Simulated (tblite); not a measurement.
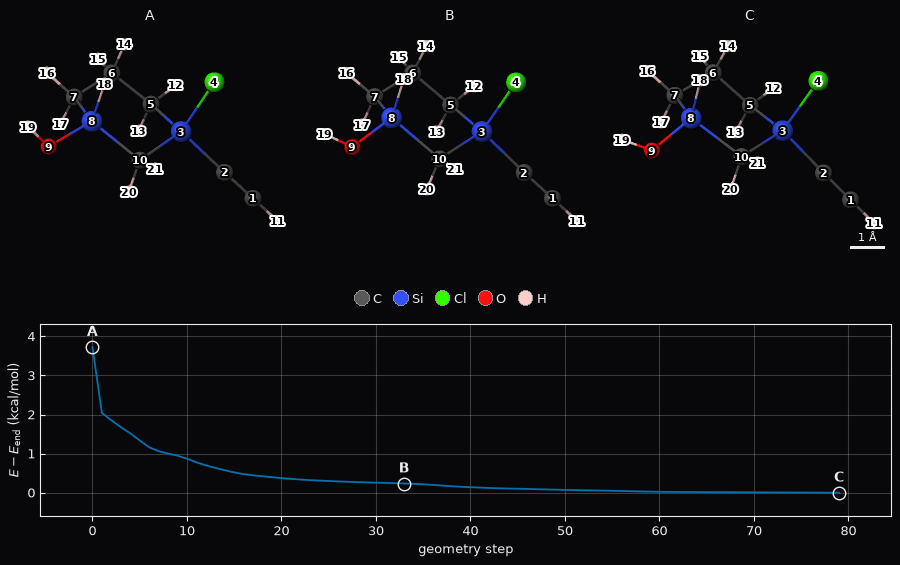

Frames of a relaxation of C₆H₁₁ClOSi₂, marked on the history of the run. A ball-and-stick model, seen from a free direction.

The calculation used GFN2-xTB geometry optimisation, gas phase in tblite 0.8.0. 

### Describe the path.

The largest move after the best rigid fit is that of H19, 0.57 Å. By element the largest moves are H 0.57 Å, Cl 0.18 Å, O 0.17 Å, C 0.15 Å, Si 0.12 Å. Among the contacts that change: Si8–C10 1.847 → 1.896 Å, Si8–O9 1.672 → 1.632 Å, Si3–C10 1.863 → 1.895 Å, C2–Si3 1.882 → 1.856 Å. Bond angles that change, for instance: O9–Si8–C10 111.5° → 104.5°, Si8–O9–H19 115.9° → 121.7°, O9–Si8–H18 105.3° → 110.2°. Among other motions, torsion angles change about Si8–O9 by about 25°. Over 79 geometry steps the energy falls by 3.73 kcal/mol. Cost: 1.6 s on 1 thread of Arm Neoverse N1, with other jobs on the host. From step 0 to 33: H19 moves most (0.29 Å), energy −3.49 kcal/mol. From step 33 to 79: H19 moves most (0.29 Å), energy −0.23 kcal/mol.

```
step  E − E(0), kcal/mol
   0                0.00
   1               -1.69
   2               -1.87
   3               -2.05
   4               -2.21
   5               -2.39
   6               -2.57
   7               -2.66
   8               -2.73
   9               -2.78
  10               -2.86
  14               -3.15
  17               -3.28
  21               -3.37
  25               -3.43
  28               -3.46
  32               -3.48
  35               -3.51
  39               -3.58
  43               -3.61
  46               -3.63
  50               -3.66
  54               -3.67
  57               -3.69
  61               -3.71
  64               -3.71
  68               -3.72
  72               -3.72
  75               -3.72
  79               -3.73
```
